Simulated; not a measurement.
A series of calculations on CH8GeS

**1. Relaxation**

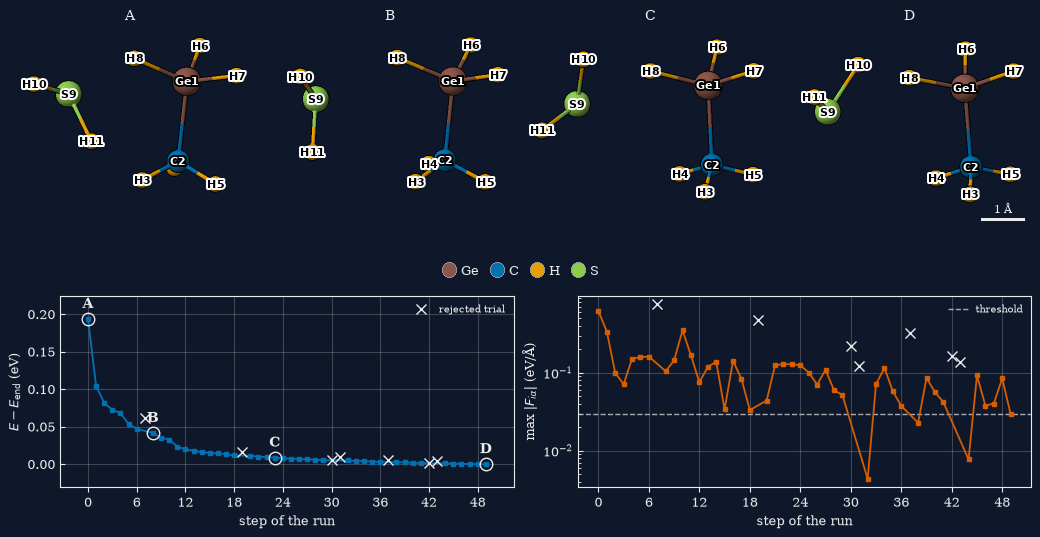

Frames of a relaxation of CH8GeS, marked on the history of the run. Style: ball-and-stick. Shown from a free direction.

The run was meant to prepare an end point of a later path (reaction) calculation, from a guessed geometry; whether the relaxed structure still is that end point isn't judged here.

The calculation used RKS PBE0-D4/def2-mTZVP.

The input:
```yaml
crystal:
  periodic: [false, false, false]
  atoms:
    - { symbol: Ge, position_ang: [-0.026977, 0.235952, 0.128178] }
    - { symbol: C, position_ang: [-0.009783, 0.156029, 2.089791] }
    - { symbol: H, position_ang: [-0.771822, -0.525481, 2.4733] }
    - { symbol: H, position_ang: [0.96257, -0.128062, 2.490545] }
    - { symbol: H, position_ang: [-0.238827, 1.146868, 2.484267] }
    - { symbol: H, position_ang: [1.39565, 0.191769, -0.447412] }
    - { symbol: H, position_ang: [-0.677079, 1.570619, -0.301327] }
    - { symbol: H, position_ang: [-0.874028, -0.894536, -0.477952] }
    - { symbol: S, position_ang: [1.191623, -2.867306, 1.040819] }
    - { symbol: H, position_ang: [0.059074, -3.484389, 0.640458] }
    - { symbol: H, position_ang: [0.524899, -2.097863, 1.969732] }
basis:
  gaussian: { orbitals: def2-mTZVP }
hamiltonian:
  xc: pbe0
  dispersion: d4
relax:
  f_tol: 0.03
  max_steps: 50
```

Run as
```bash
dft run input.yaml --threads 2 --pin off --max-ram 3072MiB --backend cpu --events-out ev --progress --plain --runs-dir out
```

### Describe the path.

After 42 accepted moves (49 points after the start) the energy has fallen by 0.194 eV. Largest force component: 0.62 eV/Å at the start, 0.029 eV/Å at the end. The line search rejected the trial steps at points 7, 19, 30, 31, 37, 42, 43 of the run, counted from 0. The forces were under the threshold at step 32 (counted from 0), but the run went on from there. H11 moves most after the best rigid fit: 1.80 Å. By element the largest moves are H 1.80 Å, S 0.66 Å, C 0.35 Å, Ge 0.23 Å. Among the contacts that change: Ge1–S9 3.457 → 4.009 Å, S9–H11 1.378 → 1.351 Å, Ge1–C2 1.963 → 1.951 Å, Ge1–H6 1.535 → 1.543 Å. Among the angles between lasting bonds that change: Ge1–C2–H4 112.7° → 109.7°, C2–Ge1–H7 108.5° → 111.1°, H6–Ge1–H8 110.0° → 107.9°. Among other motions, groups turn about Ge1–C2 by about 45°. From step 0 to 8: H11 moves most (1.02 Å), energy −0.152 eV. From step 8 to 23: H atoms move most (0.87 Å), energy −0.033 eV. From step 23 to 49: H atoms move most (0.91 Å), energy −0.009 eV.

**2. Relaxation**

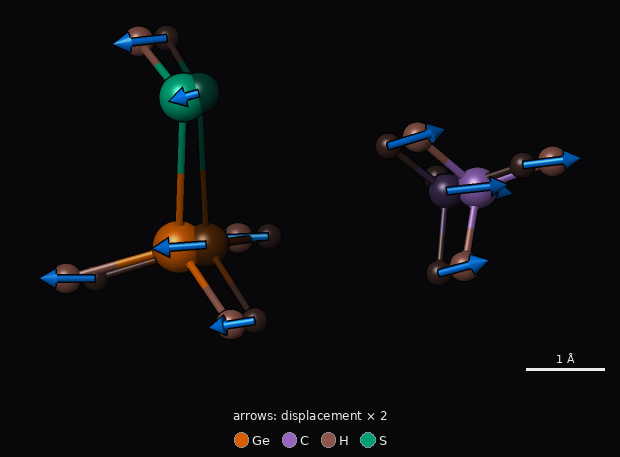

A relaxation of CH₈GeS. The starting structure is drawn faded, the final one solid; blue arrows show the displacements, magnified 2 times. The two geometries are superimposed by the best rigid fit.

A ball-and-stick model, seen face on.

The run was meant to prepare an end point of a later path (reaction) calculation, from a guessed geometry; whether the relaxed structure still is that end point isn't judged here.

All numbers below come from RKS PBE0-D4/def2-mTZVP.

Input
```yaml
crystal:
  periodic: [false, false, false]
  atoms:
    - { symbol: Ge, position_ang: [0.014038, -0.605783, -0.387207] }
    - { symbol: C, position_ang: [0.25812, 0.053218, 2.712488] }
    - { symbol: H, position_ang: [-0.826867, -0.041523, 2.744099] }
    - { symbol: H, position_ang: [0.632863, 0.129231, 3.735188] }
    - { symbol: H, position_ang: [0.532737, 0.956106, 2.168133] }
    - { symbol: H, position_ang: [1.136405, 0.440191, -0.303236] }
    - { symbol: H, position_ang: [-1.202124, -0.236847, 0.471275] }
    - { symbol: H, position_ang: [-0.43911, -0.771111, -1.853951] }
    - { symbol: S, position_ang: [0.94447, -2.534799, 0.285103] }
    - { symbol: H, position_ang: [-0.208286, -3.243793, 0.271856] }
    - { symbol: H, position_ang: [0.693054, -0.84129, 2.246653] }
basis:
  gaussian: { orbitals: def2-mTZVP }
hamiltonian:
  xc: pbe0
  dispersion: d4
relax:
  f_tol: 0.03
  max_steps: 50
```

Run as
```bash
dft run input.yaml --threads 2 --pin off --max-ram 3072MiB --backend cpu --events-out ev --progress --plain --runs-dir out
```

Question: What happened in the run?

Answer: After 9 accepted moves (10 points after the start) the energy has fallen by 4.01 kcal/mol. Largest force component: 0.48 eV/Å at the start, 0.021 eV/Å at the end. The line search rejected the trial step at point 3 of the run, counted from 0. The forces were under the threshold at step 5 (counted from 0), but the run went on from there. The largest move after the best rigid fit is that of H3, 0.52 Å. By element the largest moves are H 0.52 Å, C 0.41 Å, Ge 0.36 Å, S 0.21 Å. Some distances before and after: Ge1–S9 2.245 → 2.231 Å, C2–H11 1.098 → 1.090 Å, Ge1–H8 1.544 → 1.538 Å. The run took 25 s on 2 threads of Arm Neoverse V2, with other jobs on the host, peak memory 0.22 GiB.

Limits of the set-up: the start holds two separate molecules, 2.3 Å apart at their closest, whose relative position is a soft coordinate.

**3. Path**

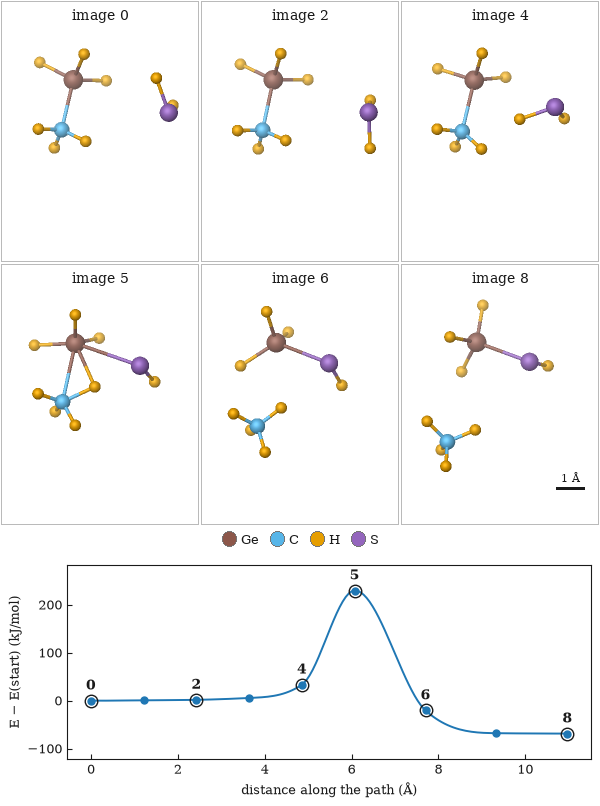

A nudged-elastic-band calculation for CH$_{8}$GeS, made up at the start of CH6Ge and H$_{2}$S. Images are numbered from 0 (start) to 8 (end). Style: ball-and-stick. Shown at a tilt.

Computed with an electronic-structure code, RKS PBE0-D4/def2-mTZVP. Set-up: 7 movable images; climbing image; force threshold 0.05 eV/Å; iteration limit 60; starting path through a guess of the saddle point.

**Read off the barrier and say what moves.**

The energy climbs by 229.7 kJ/mol to image 5 and then falls by 298.4 kJ/mol, so the end point sits at −68.7 kJ/mol. Breaking: C–Ge (1.95 → 3.95 Å), H–S (1.35 → 3.16 Å). Forming: C–H (4.11 → 1.09 Å), Ge–S (4.01 → 2.23 Å). The band converged in 20 iterations. The largest component of the band force went from 78 to 0.041 eV/Å. The climbing image converged on the top of the path. Its vibrational analysis gives one imaginary mode (1190i cm⁻¹), as a transition state must have.

Limits of the set-up: the start holds two separate molecules, 2.9 Å apart at their closest, whose relative position is a soft coordinate.
